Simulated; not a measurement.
## WSeS monolayer, Janus: vibrational entropy S against temperature, fitted and tested on a withheld row

System: WSeS monolayer, Janus, 1 W, 1 S and 1 Se in the cell. Cell as run: a = 3.207, b = 3.207, c = 30.400 Å, angles 90.0, 90.0, 120.0°, 3 atoms. From the study “Lattice dynamics of WSeS monolayer, Janus”.

Method: DFT PBEsol, scalar-relativistic, plane waves, PAW. Settings shared by all rows: cutoff 420 eV, 12×12×1 k-mesh, 6×6×1 q-mesh, fixed occupations. Values taken over the cell's volume include its vacuum. The program's warnings: phonon interpolation lacks quadrupole term. Without the field, the optical modes at Γ span 203 to 419 cm⁻¹. In a sheet or slab the interpolated bending branch near Γ is rough, since the rotational sum rule isn't imposed. Spin-orbit coupling is left out, which can matter for the heavy elements here. The starting cell was built on a prototype and not taken from a measurement. These are harmonic frequencies at zero temperature: anharmonic shifts, linewidths and thermal expansion are left out.

Harmonic thermodynamic functions per atom, from the density of states. Interpolated from a 6×6×1 q mesh.

The table, with one value held back:

```tsv
temperature (K)	vibrational entropy S (J/mol-atom/K)
0	0.00
100	7.73
200	18.60
300	27.08
400	33.63
500	38.89
600	?
700	47.02
800	50.28
900	53.17
1000	55.77
```

What vibrational entropy S should the row at temperature = 600 K hold? Fit a suitable law to the other rows.

**Law.** At high temperature the harmonic entropy is S = 3R [ln(T/θ₀) + 1] + b/T², with kθ₀ the geometric mean of ħω, so S − 3R ln T is a straight line in 1/T² (3R = 24.943 J/(mol K), T in K). Only rows from 300 K up are used. In symbols, S − 3R ln T = c0 + c1 (10⁴/T²), with vibrational entropy S in J/mol-atom/K.

**Fit.** Least squares on 7 rows: the means are 0.0388556 for 10⁴/T² and -116.145 for S − 3R ln T; the sums about the means are Sxx = 0.00819644 and Sxy = 0.109077. So c1 = Sxy/Sxx = 13.3079 and c0 = -116.145 − c1 × 0.0388556 = -116.662.

```tsv
temperature (K)	10⁴/T²	S − 3R ln T	computed	fit	computed − fit
300	0.11111	-115.1917	27.08	27.088	-0.008
400	0.0625	-115.8175	33.63	33.617	0.013
500	0.04	-116.1235	38.89	38.884	0.006
700	0.020408	-116.3862	47.02	47.016	0.004
800	0.015625	-116.4569	50.28	50.283	-0.003
900	0.012346	-116.5049	53.17	53.177	-0.007
1000	0.01	-116.5329	55.77	55.774	-0.004
```

The intercept is 3R (1 − ln θ₀), so θ₀ = exp(1 − c0/3R) = 292 K, or 203 cm⁻¹.

**Prediction.** At temperature = 600 K, 10⁴/T² = 0.027778, the fit gives S − 3R ln T = -116.2923, so the law predicts 43.269 J/mol-atom/K. The computed value is 43.27 J/mol-atom/K, within one unit of its last digit of the prediction. The row lies between fitted rows, so this is an interpolation.

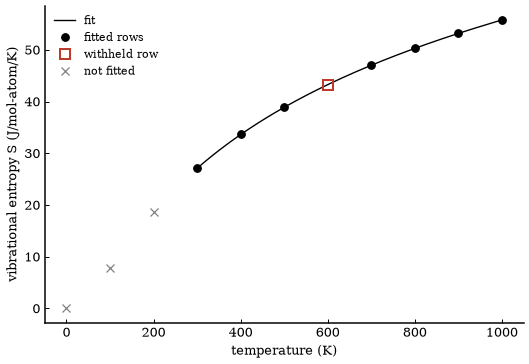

The rows, the fitted law and the withheld row.

Cost of the run (DFPT phonons, PBEsol, WSeS, 3 atoms, k-mesh 12×12×1, cutoff 420 eV, q-mesh 6×6×1): 8.4 min of wall time on 8 threads of Arm Neoverse V1, shared host.

[Logs are printed without paths, hosts, clocks, repeated set-up lines and the standing remarks that a program may print on its own settings, such as how far it seeks lower states.]

[Hosts, paths, dates, database ids (printed as entryN), source tags and the programs' standing remarks are cut or masked in the printed files.]
